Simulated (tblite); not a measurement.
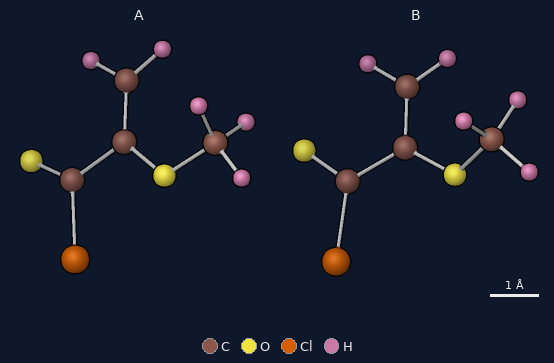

Two geometries of C4H5ClO2, drawn at one scale. One is the start of a relaxation, the other its converged end. Style: ball-and-stick. Shown at a tilt.

These are results of tblite 0.8.0, GFN2-xTB geometry optimisation, gas phase, not measurements. 

Which geometry has the lower energy?

Structure A is the relaxed one. An H atom moves most after the best rigid fit: 0.59 Å. Largest moves by element: H 0.59 Å, O 0.38 Å, Cl 0.35 Å, C 0.21 Å. Near-neighbour distances that change, for instance: C–O 1.269 → 1.190 Å, C–H 1.128 → 1.094 Å, C–C 1.460 → 1.480 Å, C–H 1.090 → 1.074 Å. Among the angles between lasting bonds that change: O–C–C 124.6° → 114.0°, C–C–Cl 122.5° → 112.9°, C–C–O 119.8° → 127.8°. Groups turn about C–O by about 35°. After 60 geometry steps the energy has fallen by 57.8 kJ/mol.

The GFN2-xTB geometry optimisation behind this (12 atoms in its input) took 0.32 s on one thread of Arm Neoverse V1, with a peak memory of 0.18 GiB. The host was shared, so the time is rough.
